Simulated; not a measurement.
## Geometry relaxation, with input and output: AlNH₄

- system: AlNH₄
- method: RHF/def2-SVP

The input holds or restrains some coordinates. It belongs to a series of runs on one base structure; here: pulled along the bonds that form and break, towards end A. Figures and captions count atoms from 1; the log counts them from 0 in places.

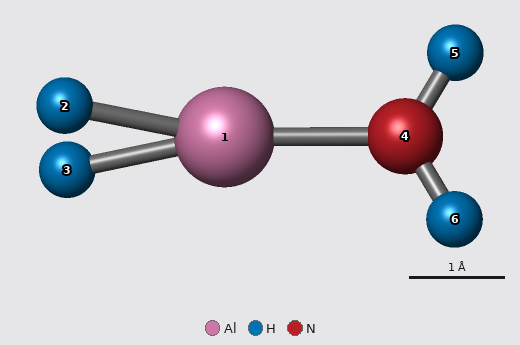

Fig. 1: The input geometry (ball-and-stick view, seen on its broad side; atoms are numbered from 1 in the order of the input). Sticks mark near contacts. Bond lengths as drawn: Al–H 1.76 Å, Al–N 1.92 Å and H–N 1.06 Å.

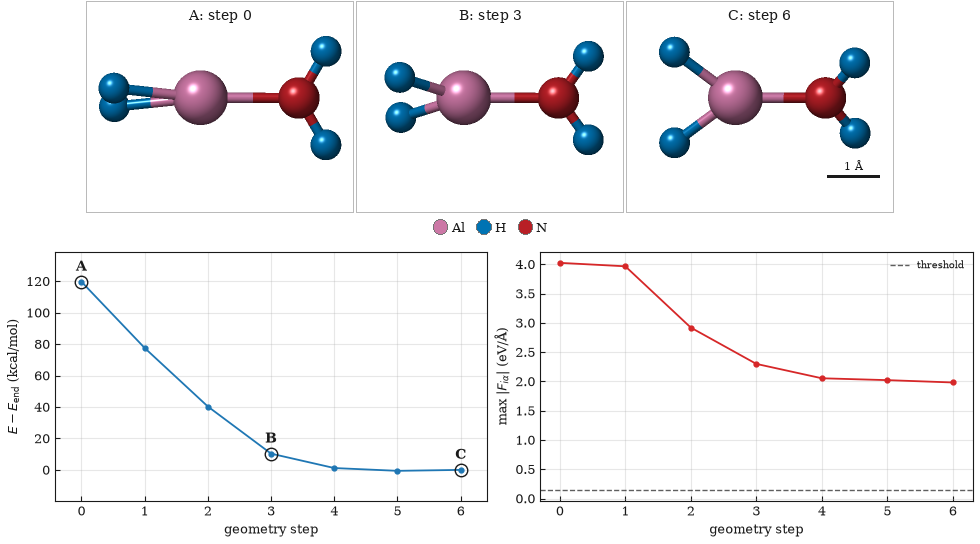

Fig. 2: Frames of the restrained relaxation (ball-and-stick view, seen at a tilt) above the curves, on which the letters mark them (the first geometry is step 0 here and step 1 in the log).

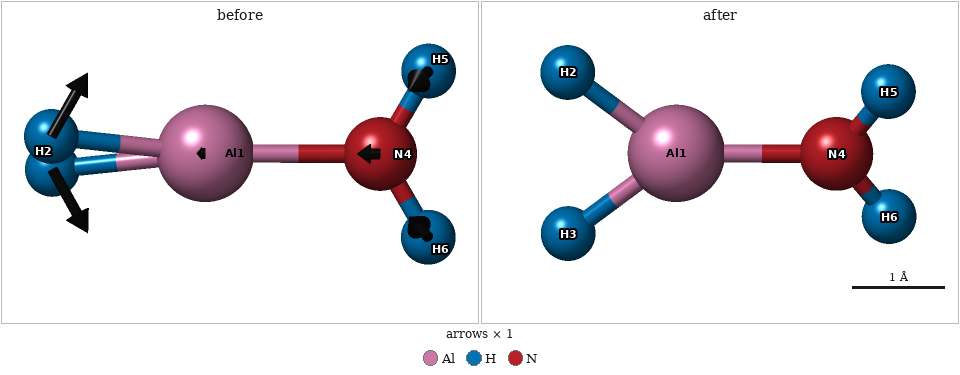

Fig. 3: Before (left) and after (right) the restrained relaxation, at one scale (ball-and-stick view, seen at a tilt). The black arrows give the displacements, at true length. The energy falls by 119.7 kcal/mol in 6 geometry steps. The largest force component goes from 4 to 2 eV/Å. The largest moves after the best rigid fit, 0.81 Å, are those of H2 and H3. By element the largest moves are H 0.81 Å, N 0.26 Å, Al 0.10 Å. Among the contacts that change: Al1–H2 1.760 → 1.539 Å, Al1–N4 1.920 → 1.758 Å, N4–H5 1.060 → 1.002 Å. Among the angles that change: H2–Al1–H3 33.3° → 78.6°, H2–Al1–N4 163.3° → 140.7°, H5–N4–H6 120.0° → 110.0°. (Atoms are counted from 1 in the order of the input.)

These pictures come from the run below.

The input:
```yaml
crystal:
  periodic: [false, false, false]
  atoms:
    - { symbol: Al, position_ang: [0.0, 0.0, 0.0] }
    - { symbol: H, position_ang: [1.2076, 0.0, 1.2804] }
    - { symbol: H, position_ang: [1.7126, 0.0, 0.4057] }
    - { symbol: "N", position_ang: [-1.6627, 0.0, -0.96] }
    - { symbol: H, position_ang: [-2.3316, -0.8164, -0.8614] }
    - { symbol: H, position_ang: [-1.9118, 0.8164, -1.5886] }
basis:
  gaussian: { orbitals: def2-SVP }
hamiltonian:
  xc: hf
relax:
  f_tol: 0.15
  max_steps: 25
  restrain:
    - { distance: [1, 2], at: 1.86, k: 30.0 }
    - { distance: [0, 1], at: 1.56, k: 30.0 }
    - { distance: [0, 2], at: 1.56, k: 30.0 }
```

Run as:
```bash
dft run input.yaml --threads 1 --pin off --max-ram 2048MiB --backend cpu --events-out ev --progress --plain --runs-dir out
```

Log:
```
The last accepted step is kept in [file] (removed where the run ends without a failure and the disk answers)
Engine: dft, aarch64-unknown-linux-gnu
Functional definition: HF
  exchange = exact_x
  correlation = 0
548 factors; integrals over basis functions are off by at most 4.5e-4 eV
mean field evaluation 1: about -8114.2064 eV, gradient 3.9e1 eV
mean field evaluation 2: about -8114.2076 eV, gradient 3.9e1 eV
mean field evaluation 4: about -8118.3083 eV, gradient 2.9e0 eV
mean field evaluation 8: about -8118.3683 eV, gradient 2.1e-3 eV
mean field evaluation 16: about -8118.3016 eV, gradient 5.6e-1 eV
mean field evaluation 32: about -8117.9188 eV, gradient 8.3e0 eV
mean field -8118.94084646 eV, -298.3655728917 hartree, gradient 8.8e-6 eV, S^2 0.000000; 2 other end points of the search recorded, 0 dependent functions left out
the calculation of the forces begins
reference -8118.94084646 eV, -298.3655728917 hartree; 12, 12 occupied and 40, 40 virtual orbitals, 548 factors
relax step   1: F+E_penalty+E_count = -8118.94084646 eV  Δ(F+E_penalty+E_count) = +0.000e0 eV  max|allowed force component| = 4.025e0 eV/Å  E_restraint = 12.03737619 eV  max|allowed force component, restraints' pulls added| = 2.749e1 eV/Å  Δτ_max = 0.0000 Å  (115 SCF iters, accepted)
  distance H 1 - H 2 = 1.0100 Å
  distance Al 0 - H 1 = 1.7600 Å
  distance Al 0 - H 2 = 1.7600 Å
these checks for a lower state are left out or cut short: starts, cluster_reference, orbital_swaps, neighbouring_geometries, increment
548 factors; integrals over basis functions are off by at most 5.3e-4 eV
mean field -8120.76734710 eV, -298.4326955523 hartree, gradient 9.5e-6 eV, S^2 0.000000; 1 other end points of the search recorded, 0 dependent functions left out
the calculation of the forces begins
reference -8120.76734710 eV, -298.4326955523 hartree; 12, 12 occupied and 40, 40 virtual orbitals, 548 factors
relax step   2: F+E_penalty+E_count = -8120.76734710 eV  Δ(F+E_penalty+E_count) = -1.827e0 eV  max|allowed force component| = 3.966e0 eV/Å  E_restraint = 4.02703673 eV  max|allowed force component, restraints' pulls added| = 1.690e1 eV/Å  Δτ_max = 0.1950 Å  (43 SCF iters, accepted)
  distance H 1 - H 2 = 1.3785 Å
  distance Al 0 - H 1 = 1.6953 Å
  distance Al 0 - H 2 = 1.6953 Å
these checks for a lower state are left out or cut short: starts, cluster_reference, orbital_swaps, neighbouring_geometries, increment
548 factors; integrals over basis functions are off by at most 7.5e-4 eV
mean field evaluation 64: about -8122.3798 eV, gradient 2.1e-1 eV
mean field -8122.38222641 eV, -298.4920412722 hartree, gradient 1.1e-5 eV, S^2 0.000000; 0 other end points of the search recorded, 0 dependent functions left out
the calculation of the forces begins
reference -8122.38222641 eV, -298.4920412722 hartree; 12, 12 occupied and 40, 40 virtual orbitals, 548 factors
relax step   3: F+E_penalty+E_count = -8122.38222641 eV  Δ(F+E_penalty+E_count) = -1.615e0 eV  max|allowed force component| = 2.919e0 eV/Å  E_restraint = 0.44400102 eV  max|allowed force component, restraints' pulls added| = 6.201e0 eV/Å  Δτ_max = 0.1949 Å  (27 SCF iters, accepted)
  distance H 1 - H 2 = 1.7307 Å
  distance Al 0 - H 1 = 1.6402 Å
  distance Al 0 - H 2 = 1.6402 Å
these checks for a lower state are left out or cut short: starts, cluster_reference, orbital_swaps, neighbouring_geometries, increment
548 factors; integrals over basis functions are off by at most 5.9e-4 eV
mean field -8123.68195692 eV, -298.5398054873 hartree, gradient 1.8e-5 eV, S^2 0.000000; 0 other end points of the search recorded, 0 dependent functions left out
the calculation of the forces begins
reference -8123.68195692 eV, -298.5398054873 hartree; 12, 12 occupied and 40, 40 virtual orbitals, 548 factors
relax step   4: F+E_penalty+E_count = -8123.68195692 eV  Δ(F+E_penalty+E_count) = -1.300e0 eV  max|allowed force component| = 2.299e0 eV/Å  E_restraint = 0.04918556 eV  max|allowed force component, restraints' pulls added| = 1.085e0 eV/Å  Δτ_max = 0.1948 Å  (27 SCF iters, accepted)
  distance H 1 - H 2 = 1.9162 Å
  distance Al 0 - H 1 = 1.5676 Å
  distance Al 0 - H 2 = 1.5676 Å
these checks for a lower state are left out or cut short: starts, cluster_reference, orbital_swaps, neighbouring_geometries, increment
548 factors; integrals over basis functions are off by at most 5.9e-4 eV
mean field -8124.07921831 eV, -298.5544045743 hartree, gradient 1.9e-5 eV, S^2 0.000000; 0 other end points of the search recorded, 0 dependent functions left out
the calculation of the forces begins
reference -8124.07921831 eV, -298.5544045743 hartree; 12, 12 occupied and 40, 40 virtual orbitals, 548 factors
relax step   5: F+E_penalty+E_count = -8124.07921831 eV  Δ(F+E_penalty+E_count) = -3.973e-1 eV  max|allowed force component| = 2.053e0 eV/Å  E_restraint = 0.22019315 eV  max|allowed force component, restraints' pulls added| = 1.257e0 eV/Å  Δτ_max = 0.1939 Å  (26 SCF iters, accepted)
  distance H 1 - H 2 = 1.9800 Å
  distance Al 0 - H 1 = 1.5480 Å
  distance Al 0 - H 2 = 1.5480 Å
these checks for a lower state are left out or cut short: starts, cluster_reference, orbital_swaps, neighbouring_geometries, increment
548 factors; integrals over basis functions are off by at most 5.6e-4 eV
mean field -8124.15596251 eV, -298.5572248715 hartree, gradient 1.8e-5 eV, S^2 0.000000; 0 other end points of the search recorded, 0 dependent functions left out
the calculation of the forces begins
reference -8124.15596251 eV, -298.5572248715 hartree; 12, 12 occupied and 40, 40 virtual orbitals, 548 factors
relax step   6: F+E_penalty+E_count = -8124.15596251 eV  Δ(F+E_penalty+E_count) = -7.674e-2 eV  max|allowed force component| = 2.022e0 eV/Å  E_restraint = 0.17532528 eV  max|allowed force component, restraints' pulls added| = 6.176e-1 eV/Å  Δτ_max = 0.1998 Å  (25 SCF iters, accepted)
  distance H 1 - H 2 = 1.9654 Å
  distance Al 0 - H 1 = 1.5429 Å
  distance Al 0 - H 2 = 1.5429 Å
these checks for a lower state are left out or cut short: starts, cluster_reference, orbital_swaps, neighbouring_geometries, increment
548 factors; integrals over basis functions are off by at most 5.5e-4 eV
mean field -8124.13002291 eV, -298.5562716089 hartree, gradient 1.8e-5 eV, S^2 0.000000; 0 other end points of the search recorded, 0 dependent functions left out
the calculation of the forces begins
reference -8124.13002291 eV, -298.5562716089 hartree; 12, 12 occupied and 40, 40 virtual orbitals, 548 factors
relax step   7: F+E_penalty+E_count = -8124.13002291 eV  Δ(F+E_penalty+E_count) = +2.594e-2 eV  max|allowed force component| = 1.982e0 eV/Å  E_restraint = 0.13504081 eV  max|allowed force component, restraints' pulls added| = 4.590e-2 eV/Å  Δτ_max = 0.1760 Å  (26 SCF iters, accepted)
  distance H 1 - H 2 = 1.9499 Å
  distance Al 0 - H 1 = 1.5386 Å
  distance Al 0 - H 2 = 1.5386 Å
548 factors; integrals over basis functions are off by at most 5.5e-4 eV
mean field evaluation 96: about -8122.1172 eV, gradient 3.0e1 eV
mean field -8124.13002291 eV, -298.5562716089 hartree, gradient 1.8e-5 eV, S^2 0.000000; 1 other end points of the search recorded, 0 dependent functions left out
the calculation of the forces begins
reference -8124.13002291 eV, -298.5562716089 hartree; 12, 12 occupied and 40, 40 virtual orbitals, 548 factors
Total energy: -8124.13002291 eV, -298.5562716089 hartree
Atom 0 at     0.085970    -0.000129     0.049495 Å, force     0.855844     0.000591     0.494279 eV/Å
Atom 1 at     0.694557    -0.488004     1.375707 Å, force    -1.437043    -1.101062     1.474065 eV/Å
Atom 2 at     1.538738     0.488071    -0.086080 Å, force     0.558522     1.100619    -1.981661 eV/Å
Atom 3 at    -1.436290    -0.000145    -0.829416 Å, force     0.030399     0.001161     0.015569 eV/Å
Atom 4 at    -2.315744    -0.302703    -0.456023 Å, force     0.013830    -0.044349    -0.034002 eV/Å
Atom 5 at    -1.553131     0.302910    -1.777583 Å, force    -0.021552     0.043040     0.031750 eV/Å
Dipole moment:    -0.545846     0.000031    -0.315217 e Å
```

Trajectory as extended XYZ (Å, eV, eV/Å), 7 frames, from step=1 to step=7:
```
6
Properties=species:S:1:pos:R:3:forces:R:3 step=1 energy=-8118.94085
Al    0.0000    0.0000    0.0000    0.9293   0.0001   0.5362
H     1.2076    0.0000    1.2804   -3.4792  -0.5165   2.0232
H     1.7126    0.0000    0.4057    0.0126   0.5164  -4.0246
N    -1.6627    0.0000   -0.9600    1.0364   0.0003   0.5984
H    -2.3316   -0.8164   -0.8614    1.2134   2.4224  -0.3690
H    -1.9118    0.8164   -1.5886    0.2875  -2.4229   1.2358
6
Properties=species:S:1:pos:R:3:forces:R:3 step=2 energy=-8120.76735
Al    0.0638    0.0000    0.0368    0.6070   0.0001   0.3506
H     1.0605   -0.0065    1.4082   -3.5325  -0.2414   1.8127
H     1.7497    0.0065    0.2144   -0.1961   0.2414  -3.9656
N    -1.6363    0.0000   -0.9448    1.6654   0.0003   0.9615
H    -2.3177   -0.7931   -0.8625    1.1318   1.9064  -0.2793
H    -1.9058    0.7931   -1.5760    0.3243  -1.9067   1.1202
6
Properties=species:S:1:pos:R:3:forces:R:3 step=3 energy=-8122.38223
Al    0.1261    0.0000    0.0728   -0.2818   0.0001  -0.1628
H     0.9001   -0.0115    1.5189   -2.6977  -0.1541   1.1648
H     1.7654    0.0115    0.0202   -0.3400   0.1541  -2.9186
N    -1.5926    0.0000   -0.9195    1.8402   0.0000   1.0625
H    -2.2914   -0.7624   -0.8635    1.0004   1.2666  -0.0249
H    -1.8935    0.7624   -1.5528    0.4788  -1.2667   0.8790
6
Properties=species:S:1:pos:R:3:forces:R:3 step=4 energy=-8123.68196
Al    0.1121    0.0000    0.0647   -0.0531   0.0000  -0.0307
H     0.7080   -0.0434    1.5140   -1.8409  -0.2390   1.4094
H     1.6652    0.0434   -0.1438    0.3002   0.2390  -2.2989
N    -1.4862    0.0000   -0.8581    1.0735   0.0000   0.6199
H    -2.1967   -0.7159   -0.7968    0.2629   0.3423   0.1454
H    -1.7884    0.7159   -1.5041    0.2574  -0.3423   0.1549
6
Properties=species:S:1:pos:R:3:forces:R:3 step=5 energy=-8124.07922
Al    0.0862    0.0000    0.0498    1.2150   0.0000   0.7015
H     0.6320   -0.1997    1.4846   -1.5270  -0.5785   1.4622
H     1.6017    0.1997   -0.1949    0.5028   0.5785  -2.0535
N    -1.4330    0.0000   -0.8274   -0.8258   0.0001  -0.4769
H    -2.2177   -0.6181   -0.6307    0.4824   0.6390  -0.1024
H    -1.6550    0.6181   -1.6053    0.1526  -0.6391   0.4691
6
Properties=species:S:1:pos:R:3:forces:R:3 step=6 energy=-8124.15596
Al    0.0829    0.0000    0.0478    1.1022  -0.0001   0.6360
H     0.6554   -0.3583    1.4351   -1.4850  -0.8624   1.4714
H     1.5706    0.3584   -0.1497    0.5318   0.8623  -2.0216
N    -1.4339   -0.0002   -0.8281   -0.2256  -0.0015  -0.1252
H    -2.2731   -0.4606   -0.5209    0.0921   0.1683  -0.0705
H    -1.5878    0.4608   -1.7080   -0.0154  -0.1666   0.1100
6
Properties=species:S:1:pos:R:3:forces:R:3 step=7 energy=-8124.13002
Al    0.0860   -0.0001    0.0495    0.8558   0.0006   0.4943
H     0.6946   -0.4880    1.3757   -1.4370  -1.1011   1.4741
H     1.5387    0.4881   -0.0861    0.5585   1.1006  -1.9817
N    -1.4363   -0.0001   -0.8294    0.0304   0.0012   0.0156
H    -2.3157   -0.3027   -0.4560    0.0138  -0.0443  -0.0340
H    -1.5531    0.3029   -1.7776   -0.0216   0.0430   0.0318
```

Summary:

| quantity | value |
| --- | --- |
| outcome | converged under the restraints of the input |
| total energy | −8124.1300 eV |
| mean-field energy | −8124.1300 eV |
| largest force (length of the vector) at the end, held atoms and coordinates included | 2.335 eV/Å |
| hardware | 1 thread of Arm Neoverse V2, 24 GiB of memory available, shared host |
| wall time | 2.7 s |
| peak memory | 0.091 GiB |
